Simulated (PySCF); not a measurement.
# C₅H₇N₃O: runs on many settings

Aim: see how C₅H₇N₃O (`CC(=O)c1cnn(C)n1`) answers to the choice of functional, basis, grid and SCF options, and what happens with inputs that are wrong on purpose.

The runs use PySCF 2.14.0, with density-fitted response routines of our own; the level of theory stands in each step. All values are computed, except where a source is named. Atoms count from 0, in the outputs and in this text.

## (1) The molecule as given

16 atoms, charge 0, multiplicity 1; geometry from: GFN2-xTB.

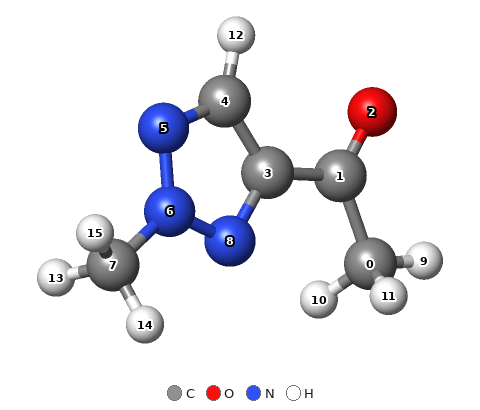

As it starts; carbon grey, oxygen red, nitrogen blue, hydrogen white, atoms numbered.

## (2) NMR shieldings: PBE0/pcSseg-1

The job: settings as JSON, then the geometry in Å.

```
{"job": {"kind": "nmr", "xc": "PBE0", "basis": "pcSseg-1"}, "charge": 0, "multiplicity": 1}
C     -2.310803    -1.099932     0.689610
C     -2.004175     0.274783     0.161786
O     -2.844442     1.123309    -0.033280
C     -0.582942     0.522200    -0.109473
C      0.032296     1.687158    -0.607268
N      1.329474     1.456656    -0.698812
N      1.481401     0.219840    -0.279342
C      2.765086    -0.408369    -0.208788
N      0.384978    -0.380518     0.082830
H     -3.377488    -1.201503     0.868397
H     -1.757657    -1.265252     1.611132
H     -1.978502    -1.843775    -0.030796
H     -0.408520     2.620391    -0.885705
H      3.247210    -0.181270     0.744280
H      2.631800    -1.484508    -0.296447
H      3.384686    -0.030266    -1.019534
```

Method: GIAO PBE0/pcSseg-1 NMR shielding, non-relativistic, gas phase.

On the command line:

```console
$ OMP_NUM_THREADS=1 python probes_run.py task.json out
```

One launch serves the whole session: the jobs run in the order shown.

The log of the run:

```text
coarse grid: 14048 points
cycle   1  E = -433.4262375292  dE =  1.845e+00  |g| = 9.091e-01  |ddm| = 3.797e+00
cycle   2  E = -432.8724014905  dE =  5.538e-01  |g| = 1.883e+00  |ddm| = 3.453e+00
cycle   3  E = -433.5896037574  dE = -7.172e-01  |g| = 1.961e-01  |ddm| = 2.753e+00
cycle   4  E = -433.5949850465  dE = -5.381e-03  |g| = 1.280e-01  |ddm| = 2.666e-01
cycle   5  E = -433.5979159220  dE = -2.931e-03  |g| = 4.287e-02  |ddm| = 1.161e-01
cycle   6  E = -433.5982969266  dE = -3.810e-04  |g| = 1.063e-02  |ddm| = 3.676e-02
cycle   7  E = -433.5983178309  dE = -2.090e-05  |g| = 3.832e-03  |ddm| = 9.996e-03
cycle   8  E = -433.5983209702  dE = -3.139e-06  |g| = 9.967e-04  |ddm| = 3.690e-03
final grid: 137832 points
cycle   9  E = -433.6579668436  dE = -2.286e-05  |g| = 1.289e-02  |ddm| = 3.826e-02
cycle  10  E = -433.6578824702  dE =  8.437e-05  |g| = 2.469e-02  |ddm| = 3.388e-02
cycle  11  E = -433.6579992368  dE = -1.168e-04  |g| = 2.599e-03  |ddm| = 2.498e-02
cycle  12  E = -433.6580006260  dE = -1.389e-06  |g| = 4.416e-04  |ddm| = 2.419e-03
cycle  13  E = -433.6580006593  dE = -3.327e-08  |g| = 2.353e-04  |ddm| = 5.622e-04
cycle  14  E = -433.6580006710  dE = -1.166e-08  |g| = 4.953e-05  |ddm| = 2.114e-04
cycle  15  E = -433.6580006715  dE = -5.064e-10  |g| = 1.439e-05  |ddm| = 5.365e-05
converged SCF energy = -433.6580006715

GIAO shielding tensors (ppm)
atom      isotropic    diamagn.    paramagn.     s11        s22        s33       span
  0 C      156.444     251.611     -95.166    139.818    140.890    188.625     48.807
  1 C       -9.154     245.097    -254.251   -105.355    -23.397    101.290    206.645
  2 O     -311.543     398.031    -709.573   -893.311   -395.340    354.024   1247.335
  3 C       34.731     257.738    -223.007    -25.204     20.938    108.459    133.662
  4 C       45.829     251.586    -205.757    -35.665     37.238    135.914    171.579
  5 N      -99.579     325.835    -425.414   -322.537   -134.571    158.370    480.907
  6 N       -2.398     336.024    -338.422   -132.246     43.143     81.908    214.154
  7 C      145.025     244.086     -99.061    120.053    128.323    186.699     66.646
  8 N     -103.635     328.981    -432.617   -350.703   -124.082    163.878    514.581
  9 H       29.592      27.642       1.950     26.012     27.993     34.771      8.759
 10 H       28.773      30.380      -1.606     25.014     29.326     31.979      6.965
 11 H       28.789      30.355      -1.567     25.048     29.318     32.001      6.953
 12 H       23.541      31.583      -8.042     20.836     23.981     25.807      4.971
 13 H       27.513      28.145      -0.633     24.611     24.742     33.184      8.573
 14 H       27.404      29.324      -1.919     22.776     27.133     32.304      9.529
 15 H       27.322      28.092      -0.770     22.899     26.585     32.483      9.584
```

Wall time 29 s (1 thread of Intel Xeon Platinum 8488C, shared host); peak memory 0.83 GiB.

Shifts follow as δ = σ(reference) − σ, with reference shieldings (ppm) from runs at the same level and on the same kind of geometry: 1H TMS 31.72, 13C TMS 186.9, 15N NH3 267.7, 17O H2O 336.1. The references are single molecules in the gas phase, so shifts against H2O, NH3, PH3, H3PO4 or CFCl3 are not on the usual liquid scales and can be off by tens of ppm. Atoms listed in one row are averaged.

| atoms | environment | σ (ppm) | δ (ppm) | δ scaled to CDCl3 |
| --- | --- | --- | --- | --- |
| C1 | ketone carbonyl carbon | -9.2 | 196.1 | 189.5 |
| C3 | substituted aromatic carbon next to a ring nitrogen | 34.7 | 152.2 | 146.6 |
| C4 | aromatic CH next to a ring nitrogen | 45.8 | 141.1 | 135.8 |
| C7 | methyl carbon bonded to N | 145.0 | 41.9 | 39.0 |
| C0 | methyl carbon α to a carbonyl | 156.4 | 30.5 | 27.8 |
| H12 | hydrogen on an aromatic CH next to a ring nitrogen | 23.54 | 8.18 | 7.81 |
| H13, H14, H15 | hydrogen on a methyl carbon bonded to N | 27.41 | 4.30 | 4.16 |
| H9, H10, H11 | hydrogen on a methyl carbon α to a carbonyl | 29.05 | 2.67 | 2.62 |
| O2 | ketone oxygen | -311.5 | 647.6 | – |
| N8 | pyridine-type nitrogen of an azole | -103.6 | 371.4 | – |
| N5 | pyridine-type nitrogen of an azole | -99.6 | 367.3 | – |
| N6 | pyrrole-type ring nitrogen | -2.4 | 270.1 | – |

The scaled column applies a straight-line fit of computed shieldings to shifts measured in CDCl3 (root-mean-square error 0.16 ppm for H, 1.9 ppm for C).

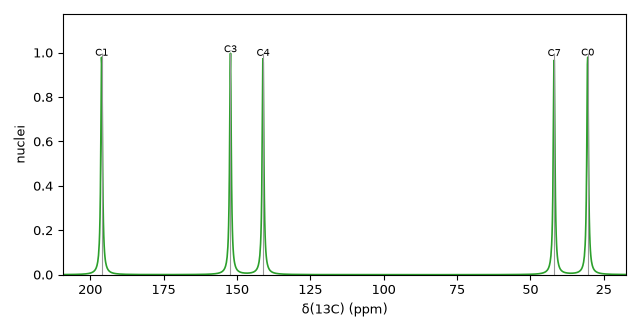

13C lines at the computed shifts, without couplings. Lines are broadened to a width of 0.66 ppm (Lorentzian).

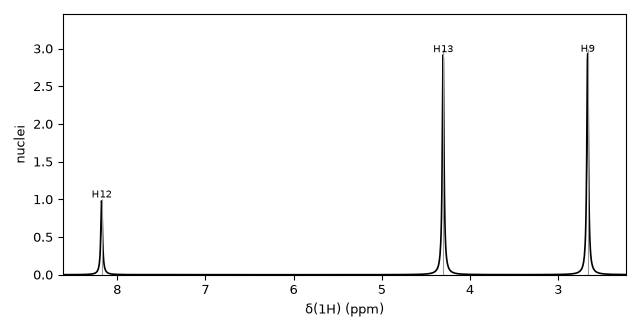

1H lines at the computed shifts, without couplings. Lines are broadened to a width of 0.02 ppm (Lorentzian).

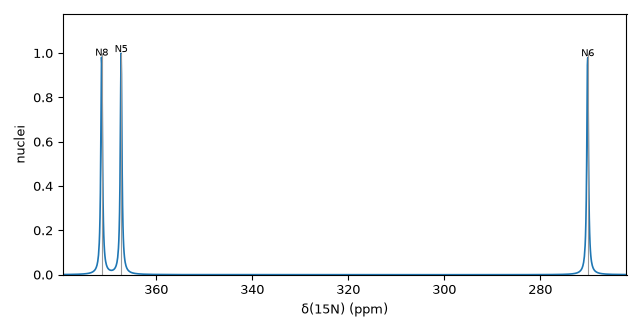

15N lines at the computed shifts, without couplings. Lines are broadened to a width of 0.40 ppm (Lorentzian).

The run also stored atomic charges by several schemes (e):

| atoms | Mulliken | IAO | Hirshfeld | ESP fit |
| --- | --- | --- | --- | --- |
| C0 | -0.24 | -0.48 | -0.13 | -0.55 |
| C1 | 0.23 | 0.38 | 0.16 | 0.69 |
| O2 | -0.36 | -0.42 | -0.24 | -0.54 |
| C3 | -0.01 | -0.02 | 0.00 | -0.03 |
| C4 | 0.13 | -0.07 | -0.02 | 0.12 |
| N5 | -0.21 | -0.23 | -0.13 | -0.57 |
| N6 | -0.24 | 0.17 | 0.11 | 0.82 |
| C7 | 0.00 | -0.31 | -0.05 | -0.53 |
| N8 | -0.24 | -0.23 | -0.11 | -0.56 |

Mulliken charges:

C0 -0.24; C1 0.23; O2 -0.36; C3 -0.01; C4 0.13; N5 -0.21; N6 -0.24; C7 0.00; N8 -0.24; H9 0.14; H10 0.14; H11 0.14; H12 0.10; H13 0.14; H14 0.14; H15 0.14

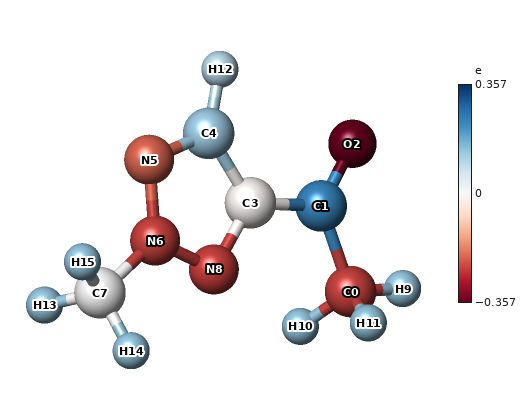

Mulliken charges, as colours on the atoms.

Mayer bond orders: C0–C1 1.03, C1–O2 2.01, C1–C3 0.92, C3–C4 1.30, C4–N5 1.53, N5–N6 1.22, N6–C7 0.89, N6–N8 1.27, N8–C3 1.40.

Ring of atoms C3, C4, N5, N6, N8: NICS(0) -12.8, NICS(1) -13.1, NICS(1)zz -31.6 ppm (means of both faces).

## (3) TDDFT and polarisability: PBE0/def2-SVPD

The job, as its differences from that of step 2:

```diff
@@ -1,2 +1,2 @@
-{"job": {"kind": "nmr", "xc": "PBE0", "basis": "pcSseg-1"}, "charge": 0, "multiplicity": 1}
+{"job": {"kind": "uv", "xc": "PBE0", "basis": "def2-SVPD", "nstates": 6, "ntriplets": 2}, "charge": 0, "multiplicity": 1}
 C     -2.310803    -1.099932     0.689610
```

With the program's defaults for keys left out, this is: TDDFT PBE0/def2-SVPD, vertical, gas phase, core orbitals frozen in the response.

The log of the run:

```text
coarse grid: 14048 points
cycle   1  E = -433.1876252976  dE =  1.765e+00  |g| = 8.805e-01  |ddm| = 7.107e+00
cycle   2  E = -432.6171953493  dE =  5.704e-01  |g| = 1.869e+00  |ddm| = 6.004e+00
cycle   3  E = -433.3482973001  dE = -7.311e-01  |g| = 1.918e-01  |ddm| = 4.957e+00
cycle   4  E = -433.3535691237  dE = -5.272e-03  |g| = 1.230e-01  |ddm| = 5.614e-01
cycle   5  E = -433.3563270697  dE = -2.758e-03  |g| = 4.244e-02  |ddm| = 2.181e-01
cycle   6  E = -433.3567159340  dE = -3.889e-04  |g| = 1.023e-02  |ddm| = 9.233e-02
cycle   7  E = -433.3567356915  dE = -1.976e-05  |g| = 3.708e-03  |ddm| = 2.315e-02
cycle   8  E = -433.3567387579  dE = -3.066e-06  |g| = 9.234e-04  |ddm| = 1.035e-02
final grid: 137832 points
cycle   9  E = -433.4150555454  dE = -2.520e-05  |g| = 1.206e-02  |ddm| = 1.675e-01
cycle  10  E = -433.4149779758  dE =  7.757e-05  |g| = 2.311e-02  |ddm| = 5.015e-02
cycle  11  E = -433.4150853157  dE = -1.073e-04  |g| = 2.453e-03  |ddm| = 3.332e-02
cycle  12  E = -433.4150866196  dE = -1.304e-06  |g| = 4.087e-04  |ddm| = 4.991e-03
cycle  13  E = -433.4150866487  dE = -2.904e-08  |g| = 2.202e-04  |ddm| = 1.198e-03
cycle  14  E = -433.4150866592  dE = -1.056e-08  |g| = 4.519e-05  |ddm| = 5.313e-04
cycle  15  E = -433.4150866597  dE = -4.293e-10  |g| = 1.534e-05  |ddm| = 1.173e-04
converged SCF energy = -433.4150866597

Static polarisability (au): isotropic 82.828, principal 53.474 83.079 111.932

Singlet excitations
state   eV       nm        f      main configurations
  1   3.9887    310.8   0.00010   H->L 0.96
  2   5.7179    216.8   0.28334   H-1->L 0.94
  3   5.8200    213.0   0.00060   H-2->L 0.88
  4   6.1056    203.1   0.00045   H->L+1 0.94
  5   6.2970    196.9   0.02303   H-3->L 0.65, H-1->L+1 0.28
  6   6.6915    185.3   0.00142   H-4->L 0.94

Triplet excitations (Tamm-Dancoff, eV): 3.4401 4.2310
```

Run time: 46 s. Hardware: 1 thread of Intel Xeon Platinum 8488C, shared host; peak memory 0.93 GiB.

The orbitals next to the gap, with their largest atomic shares:

| orbital | eV | atoms |
| --- | --- | --- |
| HOMO−3 | -8.89 | N5 33 %, N8 31 %, C4 13 % |
| HOMO−2 | -8.87 | N5 46 %, N8 33 %, C4 6 % |
| HOMO−1 | -8.00 | C3 23 %, N6 23 %, C4 20 % |
| HOMO | -7.54 | O2 63 %, C1 12 %, C0 11 % |
| LUMO | -1.52 | O2 23 %, C1 23 %, N8 18 % |
| LUMO+1 | -0.28 | N5 31 %, C4 21 %, N6 14 % |
| LUMO+2 | 0.58 | C7 35 %, H13 10 %, H14 9 % |

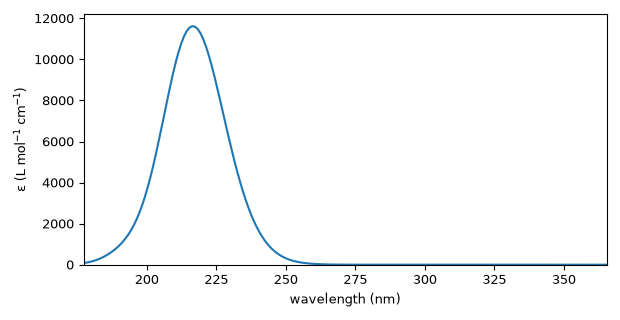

Absorption spectrum: each of the 6 states is a Gaussian band of 0.4 eV half-width at 1/e. Beyond the last state computed it falls off for lack of states.

Further results of this job:

| property | computed |
| --- | --- |
| dipole moment (D) | 4.01 |
| polarisability (Å³) | 12.27 |
| HOMO–LUMO gap (eV) | 6.02 |
| −ε(HOMO) (eV) | 7.54 |

[end of part 1 of 2]
